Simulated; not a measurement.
## Run report: GaH$_{3}$ClO$_{2}$, molecular dynamics (part 1 of 4)

System: GaH$_{3}$ClO$_{2}$, multiplicity 2.
Method: UKS PBE/def2-SVP.

It belongs to a series of runs on one base structure; here: dynamics from the highest image of the converged band. Figures and captions count atoms from 1; the log counts them from 0 in places.

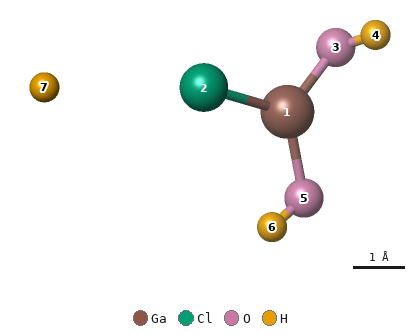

The starting structure (ball-and-stick view, seen at a tilt; atoms are numbered from 1 in the order of the input). Sticks mark near contacts. Bond lengths as drawn: Cl–Ga 2.16 Å, Ga–O 1.79 Å and H–O 0.97 to 0.98 Å.

**The input**
```yaml
crystal:
  periodic: [false, false, false]
  atoms:
    - { symbol: Ga, position_ang: [0.126321, -0.28679, -0.12255] }
    - { symbol: Cl, position_ang: [0.20866, -0.620589, 2.011414] }
    - { symbol: O, position_ang: [1.603747, 0.100415, -1.057338] }
    - { symbol: H, position_ang: [2.023403, -0.684694, -1.454366] }
    - { symbol: O, position_ang: [-1.471851, -0.272787, -0.933023] }
    - { symbol: H, position_ang: [-2.18561, -0.448717, -0.290346] }
    - { symbol: H, position_ang: [-0.514471, 0.414561, 4.96981] }
magnetization:
  spin_polarized: true
  initial_magnetization: 1
basis:
  gaussian: { orbitals: def2-SVP }
hamiltonian:
  xc: pbe
md:
  timestep: 0.5
  n_steps: 200
  ensemble: nve
  temperature: 300.0
  initial_velocities: maxwell_boltzmann
  seed: 3275
```

Machine: 4 threads of Arm Neoverse V2, 24 GiB of memory available, shared host.

Launched with:
```bash
dft run input.yaml --threads 4 --pin off --max-ram 5120MiB --backend cpu --events-out ev --progress --plain --runs-dir out
```

**What the program printed**
```
Engine: dft, aarch64-unknown-linux-gnu
Functional definition: PBE
  parameter kappa = 0.804
  parameter beta = 0.06672455060314922
  exchange = pbe_x(kappa = kappa, mu = beta*pi^2/3)
  correlation = pbe_c(beta = beta)
1010 factors; their error is unknown
mean field evaluation 1: about -68999.8039 eV, gradient 6.1e1 eV
mean field evaluation 2: about -68866.1485 eV, gradient 1.6e2 eV
mean field evaluation 4: about -69011.1312 eV, gradient 1.8e1 eV
mean field evaluation 8: about -69012.5651 eV, gradient 1.6e-1 eV
mean field evaluation 16: about -69012.5262 eV, gradient 1.4e-4 eV
mean field -69012.52622524 eV, -2536.1635604073 hartree, gradient 4.7e-5 eV, S^2 0.750019; 0 other end points of the search recorded, 0 dependent functions left out
the calculation of the forces begins
reference -69012.52627366 eV, -2536.1635621865 hartree; 34, 33 occupied and 59, 60 virtual orbitals, 1010 factors
md step     0: t =     0.00 fs  T =   300.0 K  F+E_penalty+E_count = -69012.52622524 eV  E_kin = 0.193890 eV  conserved = -69012.33233525 eV  (30 SCF iters)
these checks for a lower state are left out or cut short: starts, cluster_reference, orbital_swaps, neighbouring_geometries, increment
1010 factors; their error is unknown
mean field -69012.52433172 eV, -2536.1634908217 hartree, gradient 5.0e-5 eV, S^2 0.750019; 0 other end points of the search recorded, 0 dependent functions left out
the calculation of the forces begins
reference -69012.52438011 eV, -2536.1634926000 hartree; 34, 33 occupied and 59, 60 virtual orbitals, 1010 factors
md step     1: t =     0.50 fs  T =   297.2 K  F+E_penalty+E_count = -69012.52433172 eV  E_kin = 0.192054 eV  conserved = -69012.33227778 eV  (29 SCF iters)
[... from here on the SCF iterations and repeated set-up lines of each step are left out, up to the last step ...]
md step     2: t =     1.00 fs  T =   290.1 K  F+E_penalty+E_count = -69012.51963914 eV  E_kin = 0.187495 eV  conserved = -69012.33214437 eV  (30 SCF iters)
md step     3: t =     1.50 fs  T =   281.9 K  F+E_penalty+E_count = -69012.51419639 eV  E_kin = 0.182198 eV  conserved = -69012.33199866 eV  (30 SCF iters)
md step     4: t =     2.00 fs  T =   275.9 K  F+E_penalty+E_count = -69012.51024821 eV  E_kin = 0.178338 eV  conserved = -69012.33191027 eV  (29 SCF iters)
md step     5: t =     2.50 fs  T =   274.2 K  F+E_penalty+E_count = -69012.50915899 eV  E_kin = 0.177238 eV  conserved = -69012.33192060 eV  (30 SCF iters)
md step     6: t =     3.00 fs  T =   276.6 K  F+E_penalty+E_count = -69012.51077302 eV  E_kin = 0.178751 eV  conserved = -69012.33202211 eV  (29 SCF iters)
md step     7: t =     3.50 fs  T =   280.6 K  F+E_penalty+E_count = -69012.51352641 eV  E_kin = 0.181363 eV  conserved = -69012.33216390 eV  (30 SCF iters)
md step     8: t =     4.00 fs  T =   283.1 K  F+E_penalty+E_count = -69012.51523051 eV  E_kin = 0.182952 eV  conserved = -69012.33227843 eV  (28 SCF iters)
md step     9: t =     4.50 fs  T =   281.3 K  F+E_penalty+E_count = -69012.51412030 eV  E_kin = 0.181808 eV  conserved = -69012.33231250 eV  (30 SCF iters)
md step    10: t =     5.00 fs  T =   274.5 K  F+E_penalty+E_count = -69012.50968553 eV  E_kin = 0.177437 eV  conserved = -69012.33224875 eV  (29 SCF iters)
md step    11: t =     5.50 fs  T =   264.3 K  F+E_penalty+E_count = -69012.50293864 eV  E_kin = 0.170825 eV  conserved = -69012.33211349 eV  (29 SCF iters)
md step    12: t =     6.00 fs  T =   253.8 K  F+E_penalty+E_count = -69012.49599698 eV  E_kin = 0.164029 eV  conserved = -69012.33196822 eV  (30 SCF iters)
md step    13: t =     6.50 fs  T =   246.4 K  F+E_penalty+E_count = -69012.49111993 eV  E_kin = 0.159236 eV  conserved = -69012.33188377 eV  (25 SCF iters)
md step    14: t =     7.00 fs  T =   244.0 K  F+E_penalty+E_count = -69012.48961493 eV  E_kin = 0.157711 eV  conserved = -69012.33190372 eV  (25 SCF iters)
md step    15: t =     7.50 fs  T =   246.3 K  F+E_penalty+E_count = -69012.49117148 eV  E_kin = 0.159153 eV  conserved = -69012.33201863 eV  (25 SCF iters)
md step    16: t =     8.00 fs  T =   250.4 K  F+E_penalty+E_count = -69012.49400965 eV  E_kin = 0.161840 eV  conserved = -69012.33217014 eV  (29 SCF iters)
md step    17: t =     8.50 fs  T =   253.0 K  F+E_penalty+E_count = -69012.49577901 eV  E_kin = 0.163496 eV  conserved = -69012.33228287 eV  (30 SCF iters)
md step    18: t =     9.00 fs  T =   251.3 K  F+E_penalty+E_count = -69012.49472432 eV  E_kin = 0.162422 eV  conserved = -69012.33230269 eV  (30 SCF iters)
md step    19: t =     9.50 fs  T =   244.9 K  F+E_penalty+E_count = -69012.49053034 eV  E_kin = 0.158310 eV  conserved = -69012.33222067 eV  (30 SCF iters)
md step    20: t =    10.00 fs  T =   235.8 K  F+E_penalty+E_count = -69012.48446528 eV  E_kin = 0.152390 eV  conserved = -69012.33207556 eV  (30 SCF iters)
md step    21: t =    10.50 fs  T =   227.2 K  F+E_penalty+E_count = -69012.47877780 eV  E_kin = 0.146841 eV  conserved = -69012.33193630 eV  (25 SCF iters)
md step    22: t =    11.00 fs  T =   222.4 K  F+E_penalty+E_count = -69012.47562601 eV  E_kin = 0.143756 eV  conserved = -69012.33186975 eV  (25 SCF iters)
md step    23: t =    11.50 fs  T =   223.0 K  F+E_penalty+E_count = -69012.47604230 eV  E_kin = 0.144135 eV  conserved = -69012.33190729 eV  (26 SCF iters)
md step    24: t =    12.00 fs  T =   228.1 K  F+E_penalty+E_count = -69012.47944702 eV  E_kin = 0.147418 eV  conserved = -69012.33202906 eV  (25 SCF iters)
md step    25: t =    12.50 fs  T =   234.8 K  F+E_penalty+E_count = -69012.48395121 eV  E_kin = 0.151775 eV  conserved = -69012.33217583 eV  (29 SCF iters)
md step    26: t =    13.00 fs  T =   239.8 K  F+E_penalty+E_count = -69012.48727217 eV  E_kin = 0.154993 eV  conserved = -69012.33227929 eV  (28 SCF iters)
md step    27: t =    13.50 fs  T =   240.6 K  F+E_penalty+E_count = -69012.48779836 eV  E_kin = 0.155506 eV  conserved = -69012.33229267 eV  (28 SCF iters)
md step    28: t =    14.00 fs  T =   236.9 K  F+E_penalty+E_count = -69012.48532315 eV  E_kin = 0.153114 eV  conserved = -69012.33220946 eV  (28 SCF iters)
md step    29: t =    14.50 fs  T =   230.7 K  F+E_penalty+E_count = -69012.48114430 eV  E_kin = 0.149077 eV  conserved = -69012.33206711 eV  (29 SCF iters)
md step    30: t =    15.00 fs  T =   225.2 K  F+E_penalty+E_count = -69012.47747370 eV  E_kin = 0.145540 eV  conserved = -69012.33193339 eV  (29 SCF iters)
md step    31: t =    15.50 fs  T =   223.6 K  F+E_penalty+E_count = -69012.47638134 eV  E_kin = 0.144506 eV  conserved = -69012.33187582 eV  (26 SCF iters)
md step    32: t =    16.00 fs  T =   227.2 K  F+E_penalty+E_count = -69012.47875512 eV  E_kin = 0.146830 eV  conserved = -69012.33192552 eV  (26 SCF iters)
md step    33: t =    16.50 fs  T =   234.8 K  F+E_penalty+E_count = -69012.48382518 eV  E_kin = 0.151767 eV  conserved = -69012.33205858 eV  (29 SCF iters)
md step    34: t =    17.00 fs  T =   243.4 K  F+E_penalty+E_count = -69012.48953186 eV  E_kin = 0.157323 eV  conserved = -69012.33220911 eV  (29 SCF iters)
md step    35: t =    17.50 fs  T =   249.5 K  F+E_penalty+E_count = -69012.49353942 eV  E_kin = 0.161234 eV  conserved = -69012.33230497 eV  (29 SCF iters)
md step    36: t =    18.00 fs  T =   250.7 K  F+E_penalty+E_count = -69012.49435420 eV  E_kin = 0.162051 eV  conserved = -69012.33230286 eV  (29 SCF iters)
md step    37: t =    18.50 fs  T =   247.3 K  F+E_penalty+E_count = -69012.49200352 eV  E_kin = 0.159798 eV  conserved = -69012.33220582 eV  (29 SCF iters)
md step    38: t =    19.00 fs  T =   241.3 K  F+E_penalty+E_count = -69012.48799016 eV  E_kin = 0.155929 eV  conserved = -69012.33206078 eV  (29 SCF iters)
md step    39: t =    19.50 fs  T =   236.2 K  F+E_penalty+E_count = -69012.48456305 eV  E_kin = 0.152626 eV  conserved = -69012.33193731 eV  (28 SCF iters)
md step    40: t =    20.00 fs  T =   234.8 K  F+E_penalty+E_count = -69012.48363626 eV  E_kin = 0.151741 eV  conserved = -69012.33189527 eV  (26 SCF iters)
md step    41: t =    20.50 fs  T =   238.1 K  F+E_penalty+E_count = -69012.48586230 eV  E_kin = 0.153907 eV  conserved = -69012.33195489 eV  (25 SCF iters)
md step    42: t =    21.00 fs  T =   244.8 K  F+E_penalty+E_count = -69012.49031830 eV  E_kin = 0.158232 eV  conserved = -69012.33208673 eV  (30 SCF iters)
md step    43: t =    21.50 fs  T =   251.8 K  F+E_penalty+E_count = -69012.49495776 eV  E_kin = 0.162730 eV  conserved = -69012.33222794 eV  (28 SCF iters)
md step    44: t =    22.00 fs  T =   255.7 K  F+E_penalty+E_count = -69012.49758439 eV  E_kin = 0.165271 eV  conserved = -69012.33231314 eV  (28 SCF iters)
md step    45: t =    22.50 fs  T =   254.6 K  F+E_penalty+E_count = -69012.49687137 eV  E_kin = 0.164568 eV  conserved = -69012.33230320 eV  (29 SCF iters)
md step    46: t =    23.00 fs  T =   248.8 K  F+E_penalty+E_count = -69012.49297386 eV  E_kin = 0.160772 eV  conserved = -69012.33220136 eV  (29 SCF iters)
md step    47: t =    23.50 fs  T =   240.5 K  F+E_penalty+E_count = -69012.48747498 eV  E_kin = 0.155421 eV  conserved = -69012.33205353 eV  (28 SCF iters)
md step    48: t =    24.00 fs  T =   233.2 K  F+E_penalty+E_count = -69012.48266575 eV  E_kin = 0.150735 eV  conserved = -69012.33193035 eV  (28 SCF iters)
md step    49: t =    24.50 fs  T =   229.9 K  F+E_penalty+E_count = -69012.48044978 eV  E_kin = 0.148556 eV  conserved = -69012.33189342 eV  (25 SCF iters)
md step    50: t =    25.00 fs  T =   231.2 K  F+E_penalty+E_count = -69012.48139667 eV  E_kin = 0.149435 eV  conserved = -69012.33196168 eV  (28 SCF iters)
md step    51: t =    25.50 fs  T =   235.7 K  F+E_penalty+E_count = -69012.48445444 eV  E_kin = 0.152355 eV  conserved = -69012.33209994 eV  (28 SCF iters)
md step    52: t =    26.00 fs  T =   240.2 K  F+E_penalty+E_count = -69012.48748860 eV  E_kin = 0.155249 eV  conserved = -69012.33223911 eV  (28 SCF iters)
md step    53: t =    26.50 fs  T =   241.4 K  F+E_penalty+E_count = -69012.48834661 eV  E_kin = 0.156034 eV  conserved = -69012.33231274 eV  (28 SCF iters)
md step    54: t =    27.00 fs  T =   237.7 K  F+E_penalty+E_count = -69012.48589093 eV  E_kin = 0.153604 eV  conserved = -69012.33228741 eV  (28 SCF iters)
md step    55: t =    27.50 fs  T =   229.5 K  F+E_penalty+E_count = -69012.48052406 eV  E_kin = 0.148349 eV  conserved = -69012.33217503 eV  (28 SCF iters)
md step    56: t =    28.00 fs  T =   219.7 K  F+E_penalty+E_count = -69012.47400396 eV  E_kin = 0.141977 eV  conserved = -69012.33202665 eV  (28 SCF iters)
md step    57: t =    28.50 fs  T =   211.6 K  F+E_penalty+E_count = -69012.46864518 eV  E_kin = 0.136734 eV  conserved = -69012.33191078 eV  (28 SCF iters)
md step    58: t =    29.00 fs  T =   207.9 K  F+E_penalty+E_count = -69012.46625174 eV  E_kin = 0.134370 eV  conserved = -69012.33188202 eV  (25 SCF iters)
md step    59: t =    29.50 fs  T =   209.4 K  F+E_penalty+E_count = -69012.46727170 eV  E_kin = 0.135318 eV  conserved = -69012.33195354 eV  (25 SCF iters)
md step    60: t =    30.00 fs  T =   214.3 K  F+E_penalty+E_count = -69012.47059410 eV  E_kin = 0.138504 eV  conserved = -69012.33208999 eV  (28 SCF iters)
md step    61: t =    30.50 fs  T =   219.5 K  F+E_penalty+E_count = -69012.47409513 eV  E_kin = 0.141869 eV  conserved = -69012.33222570 eV  (27 SCF iters)
md step    62: t =    31.00 fs  T =   221.8 K  F+E_penalty+E_count = -69012.47565641 eV  E_kin = 0.143360 eV  conserved = -69012.33229663 eV  (28 SCF iters)
md step    63: t =    31.50 fs  T =   219.5 K  F+E_penalty+E_count = -69012.47416371 eV  E_kin = 0.141895 eV  conserved = -69012.33226881 eV  (30 SCF iters)
md step    64: t =    32.00 fs  T =   213.3 K  F+E_penalty+E_count = -69012.47003689 eV  E_kin = 0.137883 eV  conserved = -69012.33215339 eV  (30 SCF iters)
md step    65: t =    32.50 fs  T =   205.9 K  F+E_penalty+E_count = -69012.46505428 eV  E_kin = 0.133051 eV  conserved = -69012.33200349 eV  (30 SCF iters)
md step    66: t =    33.00 fs  T =   200.6 K  F+E_penalty+E_count = -69012.46152492 eV  E_kin = 0.129633 eV  conserved = -69012.33189174 eV  (29 SCF iters)
md step    67: t =    33.50 fs  T =   200.1 K  F+E_penalty+E_count = -69012.46116767 eV  E_kin = 0.129294 eV  conserved = -69012.33187409 eV  (29 SCF iters)
md step    68: t =    34.00 fs  T =   204.7 K  F+E_penalty+E_count = -69012.46425424 eV  E_kin = 0.132295 eV  conserved = -69012.33195912 eV  (29 SCF iters)
md step    69: t =    34.50 fs  T =   212.6 K  F+E_penalty+E_count = -69012.46947955 eV  E_kin = 0.137376 eV  conserved = -69012.33210335 eV  (30 SCF iters)
md step    70: t =    35.00 fs  T =   220.3 K  F+E_penalty+E_count = -69012.47462526 eV  E_kin = 0.142389 eV  conserved = -69012.33223656 eV  (29 SCF iters)
md step    71: t =    35.50 fs  T =   224.9 K  F+E_penalty+E_count = -69012.47764164 eV  E_kin = 0.145344 eV  conserved = -69012.33229757 eV  (30 SCF iters)
md step    72: t =    36.00 fs  T =   224.9 K  F+E_penalty+E_count = -69012.47759943 eV  E_kin = 0.145339 eV  conserved = -69012.33226041 eV  (29 SCF iters)
md step    73: t =    36.50 fs  T =   221.2 K  F+E_penalty+E_count = -69012.47509731 eV  E_kin = 0.142954 eV  conserved = -69012.33214294 eV  (29 SCF iters)
md step    74: t =    37.00 fs  T =   216.6 K  F+E_penalty+E_count = -69012.47198090 eV  E_kin = 0.139982 eV  conserved = -69012.33199909 eV  (29 SCF iters)
md step    75: t =    37.50 fs  T =   214.5 K  F+E_penalty+E_count = -69012.47049740 eV  E_kin = 0.138601 eV  conserved = -69012.33189663 eV  (29 SCF iters)
md step    76: t =    38.00 fs  T =   217.2 K  F+E_penalty+E_count = -69012.47224115 eV  E_kin = 0.140355 eV  conserved = -69012.33188576 eV  (29 SCF iters)
md step    77: t =    38.50 fs  T =   225.0 K  F+E_penalty+E_count = -69012.47737961 eV  E_kin = 0.145407 eV  conserved = -69012.33197264 eV  (29 SCF iters)
md step    78: t =    39.00 fs  T =   235.9 K  F+E_penalty+E_count = -69012.48455925 eV  E_kin = 0.152444 eV  conserved = -69012.33211522 eV  (29 SCF iters)
md step    79: t =    39.50 fs  T =   246.5 K  F+E_penalty+E_count = -69012.49155313 eV  E_kin = 0.159308 eV  conserved = -69012.33224490 eV  (29 SCF iters)
md step    80: t =    40.00 fs  T =   253.8 K  F+E_penalty+E_count = -69012.49632185 eV  E_kin = 0.164022 eV  conserved = -69012.33230021 eV  (29 SCF iters)
md step    81: t =    40.50 fs  T =   256.4 K  F+E_penalty+E_count = -69012.49796915 eV  E_kin = 0.165714 eV  conserved = -69012.33225484 eV  (29 SCF iters)
md step    82: t =    41.00 fs  T =   255.3 K  F+E_penalty+E_count = -69012.49715410 eV  E_kin = 0.165025 eV  conserved = -69012.33212943 eV  (29 SCF iters)
md step    83: t =    41.50 fs  T =   253.4 K  F+E_penalty+E_count = -69012.49577269 eV  E_kin = 0.163789 eV  conserved = -69012.33198400 eV  (29 SCF iters)
md step    84: t =    42.00 fs  T =   254.0 K  F+E_penalty+E_count = -69012.49603356 eV  E_kin = 0.164142 eV  conserved = -69012.33189124 eV  (29 SCF iters)
md step    85: t =    42.50 fs  T =   259.1 K  F+E_penalty+E_count = -69012.49934864 eV  E_kin = 0.167450 eV  conserved = -69012.33189900 eV  (30 SCF iters)
md step    86: t =    43.00 fs  T =   268.6 K  F+E_penalty+E_count = -69012.50560349 eV  E_kin = 0.173599 eV  conserved = -69012.33200467 eV  (29 SCF iters)
md step    87: t =    43.50 fs  T =   280.1 K  F+E_penalty+E_count = -69012.51320115 eV  E_kin = 0.181044 eV  conserved = -69012.33215667 eV  (29 SCF iters)
md step    88: t =    44.00 fs  T =   290.2 K  F+E_penalty+E_count = -69012.51985108 eV  E_kin = 0.187568 eV  conserved = -69012.33228301 eV  (30 SCF iters)
md step    89: t =    44.50 fs  T =   296.1 K  F+E_penalty+E_count = -69012.52367491 eV  E_kin = 0.191348 eV  conserved = -69012.33232656 eV  (29 SCF iters)
md step    90: t =    45.00 fs  T =   296.8 K  F+E_penalty+E_count = -69012.52408856 eV  E_kin = 0.191820 eV  conserved = -69012.33226883 eV  (30 SCF iters)
md step    91: t =    45.50 fs  T =   293.9 K  F+E_penalty+E_count = -69012.52208367 eV  E_kin = 0.189947 eV  conserved = -69012.33213625 eV  (30 SCF iters)
md step    92: t =    46.00 fs  T =   290.6 K  F+E_penalty+E_count = -69012.51980327 eV  E_kin = 0.187814 eV  conserved = -69012.33198976 eV  (30 SCF iters)
md step    93: t =    46.50 fs  T =   290.4 K  F+E_penalty+E_count = -69012.51958287 eV  E_kin = 0.187684 eV  conserved = -69012.33189848 eV  (30 SCF iters)
md step    94: t =    47.00 fs  T =   295.5 K  F+E_penalty+E_count = -69012.52287266 eV  E_kin = 0.190967 eV  conserved = -69012.33190586 eV  (30 SCF iters)
md step    95: t =    47.50 fs  T =   305.7 K  F+E_penalty+E_count = -69012.52956226 eV  E_kin = 0.197556 eV  conserved = -69012.33200674 eV  (30 SCF iters)
md step    96: t =    48.00 fs  T =   318.6 K  F+E_penalty+E_count = -69012.53805902 eV  E_kin = 0.205909 eV  conserved = -69012.33214986 eV  (29 SCF iters)
md step    97: t =    48.50 fs  T =   330.8 K  F+E_penalty+E_count = -69012.54607407 eV  E_kin = 0.213808 eV  conserved = -69012.33226597 eV  (29 SCF iters)
md step    98: t =    49.00 fs  T =   339.5 K  F+E_penalty+E_count = -69012.55169746 eV  E_kin = 0.219396 eV  conserved = -69012.33230119 eV  (29 SCF iters)
md step    99: t =    49.50 fs  T =   343.5 K  F+E_penalty+E_count = -69012.55424525 eV  E_kin = 0.222005 eV  conserved = -69012.33224023 eV  (29 SCF iters)
md step   100: t =    50.00 fs  T =   344.1 K  F+E_penalty+E_count = -69012.55451597 eV  E_kin = 0.222404 eV  conserved = -69012.33211187 eV  (29 SCF iters)
md step   101: t =    50.50 fs  T =   344.1 K  F+E_penalty+E_count = -69012.55436276 eV  E_kin = 0.222386 eV  conserved = -69012.33197718 eV  (30 SCF iters)
md step   102: t =    51.00 fs  T =   346.4 K  F+E_penalty+E_count = -69012.55576498 eV  E_kin = 0.223862 eV  conserved = -69012.33190307 eV  (30 SCF iters)
md step   103: t =    51.50 fs  T =   352.6 K  F+E_penalty+E_count = -69012.55981724 eV  E_kin = 0.227889 eV  conserved = -69012.33192870 eV  (30 SCF iters)
md step   104: t =    52.00 fs  T =   362.2 K  F+E_penalty+E_count = -69012.56614400 eV  E_kin = 0.234100 eV  conserved = -69012.33204366 eV  (32 SCF iters)
md step   105: t =    52.50 fs  T =   372.7 K  F+E_penalty+E_count = -69012.57306090 eV  E_kin = 0.240868 eV  conserved = -69012.33219324 eV  (29 SCF iters)
md step   106: t =    53.00 fs  T =   380.8 K  F+E_penalty+E_count = -69012.57840382 eV  E_kin = 0.246097 eV  conserved = -69012.33230714 eV  (34 SCF iters)
md step   107: t =    53.50 fs  T =   384.1 K  F+E_penalty+E_count = -69012.58059318 eV  E_kin = 0.248260 eV  conserved = -69012.33233356 eV  (33 SCF iters)
```

The PBE/def2-SVP dynamics run behind this (7 atoms in its input) took 4.6 min on 4 threads of Arm Neoverse V2. The machine was shared with other jobs. The program was a development build.
